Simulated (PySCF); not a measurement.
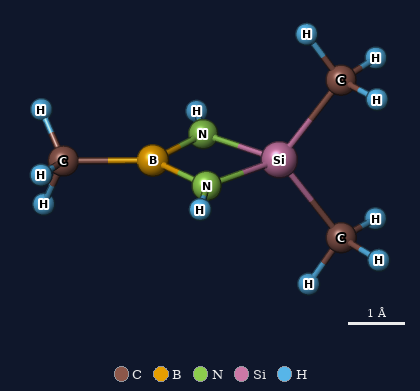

Figure 1. The structure as given in the input (ball-and-stick view, seen at a tilt). Bond lengths as drawn: B–C 1.60 Å, B–N 1.42 to 1.44 Å, C–H 1.05 to 1.11 Å, C–Si 1.91 to 1.92 Å, H–N 0.99 to 1.02 Å and N–Si 1.71 to 1.73 Å.

## Geometry relaxation, with input and output: C3H11BN2Si

The run: geometry relaxation of C3H11BN2Si. Method and program: PBE0-D3(BJ)/def2-SVP geometry optimisation, gas phase (PySCF 2.14.0).

### What the program printed
```
step   0  E = -544.23281430  max force = 0.051750
step   1  E = -544.24078253  max force = 0.008988
step   2  E = -544.24180516  max force = 0.004226
step   3  E = -544.24240151  max force = 0.003920
step   4  E = -544.24256110  max force = 0.003543
step   5  E = -544.24265602  max force = 0.001746
step   6  E = -544.24269680  max force = 0.000760
step   7  E = -544.24272520  max force = 0.000800
step   8  E = -544.24274934  max force = 0.001275
step   9  E = -544.24277622  max force = 0.001371
step  10  E = -544.24280193  max force = 0.001045
step  11  E = -544.24281965  max force = 0.000740
step  12  E = -544.24282818  max force = 0.000614
step  13  E = -544.24283242  max force = 0.000348
optimisation converged
```

### Trajectory as extended XYZ (Å, eV, eV/Å), 6 of the 14 frames kept, from step=0 to step=13
```
18
Properties=species:S:1:pos:R:3:forces:R:3 step=0 energy=-14809.32920
C     3.0698   -0.0929   -0.1567   -1.7850   1.6484   0.5401
B     1.4715   -0.0471   -0.0741    0.6639  -0.0978   0.2316
N     0.5851    0.1092    1.0480    0.9224   0.3475   2.6611
Si   -0.7892    0.0174    0.0415   -1.6131  -0.0797  -0.2288
C    -1.8627    1.5918   -0.1042    0.6392  -0.6876   1.2537
C    -1.9254   -1.5068    0.2930    1.2925   0.6541   0.0775
N     0.4969   -0.1548   -1.1057   -0.3760  -0.1367  -1.3455
H     3.5313   -0.1663    0.8099    0.3756  -0.1714   0.8750
H     3.3989   -0.8777   -0.7688    0.6640  -1.5059  -1.1980
H     3.4204    0.8511   -0.5942    0.0676   0.1151  -0.1748
H     0.7670    0.2209    2.0466    0.0132  -0.0828  -0.6680
H    -2.5361    1.5406   -0.9290   -0.8696  -0.1890  -1.0270
H    -1.2605    2.4825   -0.2399    0.4902   0.3977  -0.0525
H    -2.4732    1.7528    0.8070    0.1088  -0.1433  -0.1357
H    -1.3334   -2.4270    0.3754    0.1264  -0.0304  -0.0156
H    -2.6105   -1.6187   -0.5270   -0.6342  -0.0776  -0.7741
H    -2.5121   -1.4067    1.1975   -0.3647   0.1190   0.5745
H     0.5434   -0.2626   -2.0934    0.2788  -0.0797  -0.5934
18
Properties=species:S:1:pos:R:3:forces:R:3 step=3 energy=-14809.59008
C     2.8208    1.0326   -0.2787   -0.0417   0.0467  -0.0436
B     1.3190    0.5793   -0.1319    0.0545  -0.2010   0.0286
N     0.5297    0.3956    1.0654    0.0637  -0.0466   0.1352
Si   -0.7595   -0.2632    0.0771   -0.0099   0.2016  -0.0001
C    -2.3462    0.7239    0.0727    0.0026   0.0503   0.0367
C    -1.1502   -2.0785    0.2904    0.0286  -0.0203  -0.0006
N     0.3962    0.1619   -1.1662    0.0322  -0.0394  -0.0628
H     3.3539    1.0611    0.6832   -0.0109   0.0350   0.0031
H     3.3698    0.3535   -0.9524   -0.0310   0.0152   0.0104
H     2.8803    2.0372   -0.7315    0.0083  -0.0065   0.0239
H     0.7972    0.4700    2.0348   -0.0528   0.0010  -0.1082
H    -3.0065    0.4203   -0.7552   -0.0258  -0.0154   0.0156
H    -2.1160    1.7936   -0.0437   -0.0102  -0.0051  -0.0051
H    -2.9009    0.5929    1.0170   -0.0096  -0.0165  -0.0461
H    -0.2349   -2.6881    0.3007   -0.0007   0.0015  -0.0012
H    -1.7977   -2.4339   -0.5273    0.0097  -0.0061  -0.0173
H    -1.6961   -2.2509    1.2320    0.0119   0.0002   0.0171
H     0.5264    0.0742   -2.1600   -0.0191   0.0054   0.0145
18
Properties=species:S:1:pos:R:3:forces:R:3 step=5 energy=-14809.59700
C     2.8217    1.0235   -0.2786   -0.0237   0.0635  -0.0140
B     1.3292    0.5491   -0.1273    0.0131  -0.0721   0.0061
N     0.5375    0.3770    1.0700    0.0050  -0.0460  -0.0296
Si   -0.7640   -0.2487    0.0776   -0.0178   0.0898  -0.0010
C    -2.3500    0.7424    0.0707   -0.0099  -0.0596   0.0187
C    -1.1533   -2.0662    0.2903    0.0587  -0.0087  -0.0106
N     0.4023    0.1482   -1.1648    0.0142  -0.0338   0.0146
H     3.3569    1.0728    0.6810    0.0030  -0.0034   0.0026
H     3.3815    0.3595   -0.9563    0.0066  -0.0098   0.0027
H     2.8527    2.0296   -0.7306    0.0043  -0.0013   0.0037
H     0.8003    0.4497    2.0379   -0.0136   0.0233   0.0147
H    -3.0082    0.4185   -0.7519   -0.0001   0.0179  -0.0064
H    -2.1448    1.8161   -0.0463    0.0134   0.0057  -0.0064
H    -2.9057    0.5930    1.0108   -0.0039   0.0162   0.0018
H    -0.2236   -2.6546    0.2962   -0.0108  -0.0077   0.0031
H    -1.7900   -2.4353   -0.5298   -0.0129   0.0043   0.0047
H    -1.6873   -2.2528    1.2358   -0.0120   0.0050  -0.0010
H     0.5300    0.0597   -2.1584   -0.0136   0.0166  -0.0038
18
Properties=species:S:1:pos:R:3:forces:R:3 step=8 energy=-14809.59954
C     2.8144    1.0395   -0.2818    0.0116  -0.0208   0.0091
B     1.3365    0.5217   -0.1279   -0.0148   0.0656  -0.0068
N     0.5460    0.3488    1.0698    0.0232  -0.0378   0.0139
Si   -0.7621   -0.2595    0.0789    0.0009  -0.0462  -0.0017
C    -2.3359    0.7487    0.0721   -0.0004   0.0275  -0.0146
C    -1.1607   -2.0753    0.2919   -0.0430   0.0092   0.0062
N     0.4092    0.1186   -1.1638    0.0135  -0.0327   0.0010
H     3.3483    1.1038    0.6781   -0.0018   0.0012  -0.0016
H     3.3963    0.3919   -0.9575   -0.0016   0.0056  -0.0026
H     2.8147    2.0462   -0.7324   -0.0038   0.0011  -0.0044
H     0.7976    0.4423    2.0391   -0.0024   0.0222  -0.0031
H    -2.9990    0.4426   -0.7533    0.0022  -0.0062   0.0023
H    -2.1042    1.8172   -0.0495   -0.0034  -0.0027   0.0047
H    -2.8974    0.6194    1.0115    0.0043  -0.0047   0.0030
H    -0.2394   -2.6758    0.2981    0.0053   0.0035  -0.0018
H    -1.8066   -2.4378   -0.5245    0.0055  -0.0004  -0.0012
H    -1.6987   -2.2540    1.2373    0.0054  -0.0017  -0.0006
H     0.5262    0.0432   -2.1597   -0.0006   0.0173  -0.0018
18
Properties=species:S:1:pos:R:3:forces:R:3 step=10 energy=-14809.60097
C     2.8040    1.0667   -0.2872    0.0080  -0.0285   0.0027
B     1.3431    0.5036   -0.1284   -0.0227   0.0537   0.0019
N     0.5600    0.3130    1.0715    0.0082  -0.0403   0.0202
Si   -0.7550   -0.2862    0.0818    0.0476   0.0043  -0.0039
C    -2.3078    0.7549    0.0712    0.0256   0.0409  -0.0045
C    -1.1860   -2.0931    0.2972   -0.0477   0.0063   0.0086
N     0.4218    0.0789   -1.1609   -0.0004  -0.0356  -0.0056
H     3.3382    1.1486    0.6711   -0.0031   0.0098  -0.0006
H     3.4070    0.4399   -0.9641   -0.0144   0.0035  -0.0034
H     2.7670    2.0726   -0.7388    0.0074   0.0010   0.0034
H     0.8012    0.4410    2.0397   -0.0058   0.0111  -0.0177
H    -2.9768    0.4668   -0.7555   -0.0118  -0.0139   0.0084
H    -2.0454    1.8164   -0.0519   -0.0103  -0.0036   0.0015
H    -2.8708    0.6452    1.0122   -0.0081  -0.0151  -0.0081
H    -0.2764   -2.7111    0.3039    0.0039  -0.0002  -0.0016
H    -1.8400   -2.4427   -0.5183    0.0125  -0.0023  -0.0078
H    -1.7286   -2.2597    1.2421    0.0125  -0.0011   0.0048
H     0.5297    0.0266   -2.1593   -0.0012   0.0100   0.0016
18
Properties=species:S:1:pos:R:3:forces:R:3 step=13 energy=-14809.60180
C     2.7992    1.0820   -0.2925   -0.0025   0.0059  -0.0013
B     1.3474    0.4979   -0.1285   -0.0013   0.0014  -0.0006
N     0.5723    0.2903    1.0735    0.0047  -0.0132  -0.0038
Si   -0.7464   -0.2987    0.0838   -0.0086   0.0179  -0.0011
C    -2.2899    0.7579    0.0711   -0.0032  -0.0097   0.0040
C    -1.2049   -2.0984    0.3024    0.0148  -0.0027  -0.0024
N     0.4325    0.0546   -1.1591    0.0041  -0.0090   0.0021
H     3.3364    1.1735    0.6631    0.0017  -0.0047  -0.0001
H     3.4046    0.4622   -0.9730    0.0025  -0.0027   0.0012
H     2.7486    2.0871   -0.7449    0.0006  -0.0009  -0.0004
H     0.8057    0.4447    2.0393   -0.0033   0.0080   0.0025
H    -2.9630    0.4675   -0.7518    0.0018   0.0010  -0.0019
H    -2.0277    1.8189   -0.0527   -0.0010   0.0013  -0.0013
H    -2.8540    0.6468    1.0114    0.0007   0.0015   0.0010
H    -0.3024   -2.7271    0.3096   -0.0017  -0.0007   0.0011
H    -1.8600   -2.4410   -0.5149   -0.0030   0.0003   0.0019
H    -1.7470   -2.2573    1.2487   -0.0031   0.0007  -0.0005
H     0.5337    0.0205   -2.1589   -0.0031   0.0057  -0.0004
```

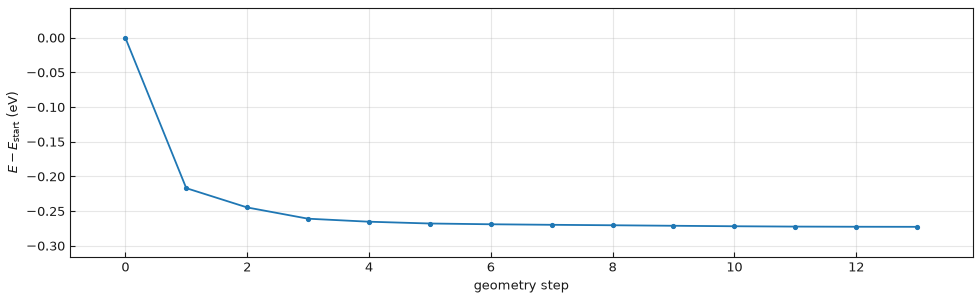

Figure 2. Progress of the relaxation, step by step (steps are counted from 0).

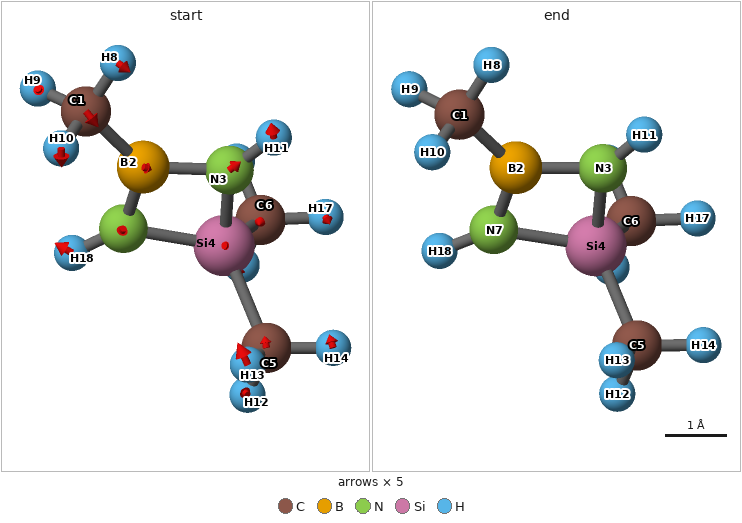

Figure 3. Before (left) and after (right) the relaxation, at one scale (ball-and-stick view, seen at a tilt). The red arrows give the displacements, magnified 5 times. The energy falls by 0.273 eV in 13 geometry steps. The largest force component goes from 2.7 to 0.018 eV/Å. The largest move after the best rigid fit is that of H13, 0.083 Å. By element the largest moves are H 0.083 Å, C 0.068 Å, N 0.050 Å, B 0.034 Å, Si 0.021 Å. Among the contacts that change: C1–H9 1.048 → 1.102 Å, Si4–C6 1.918 → 1.870 Å, N3–Si4 1.706 → 1.751 Å, Si4–C5 1.911 → 1.871 Å. Among the angles that change: Si4–N7–H18 134.7° → 140.1°, Si4–N3–H11 136.6° → 140.3°, N3–B2–N7 98.7° → 102.1°. (Atoms are counted from 1 in the order of the input.)

The run was set up as follows.

### Input file
```
{"job": {"xc": "PBE0", "basis": "def2-SVP", "d3": "d3bj", "grid": 2, "kind": "geom", "shake": 0.01}, "charge": 0, "multiplicity": 1}
C      3.069764    -0.092932    -0.156652
B      1.471462    -0.047078    -0.074083
N      0.585055     0.109191     1.047961
Si    -0.789153     0.017423     0.041511
C     -1.862720     1.591826    -0.104202
C     -1.925425    -1.506785     0.293010
N      0.496917    -0.154850    -1.105717
H      3.531259    -0.166304     0.809880
H      3.398890    -0.877735    -0.768747
H      3.420395     0.851106    -0.594228
H      0.766991     0.220912     2.046574
H     -2.536055     1.540627    -0.928963
H     -1.260498     2.482494    -0.239872
H     -2.473181     1.752760     0.806976
H     -1.333379    -2.427018     0.375385
H     -2.610447    -1.618683    -0.526971
H     -2.512075    -1.406675     1.197469
H      0.543428    -0.262637    -2.093416
```

The first line tells a small driver script what to run in PySCF; the rest is the geometry in Å.

Launch command:
```bash
OMP_NUM_THREADS=1 python <driver script> task.json out
```

### Key numbers

| quantity | value |
| --- | --- |
| outcome | converged |
| total energy | −544.242832 hartree |
| dipole moment | 0.93 D |
| point group | C1 |
| hardware | 1 CPU thread, shared host |
| wall time | 3.2 min |
| peak memory | 0.8 GiB |

Hardware: one thread of Intel Xeon Platinum 8488C. The machine was shared with other jobs.
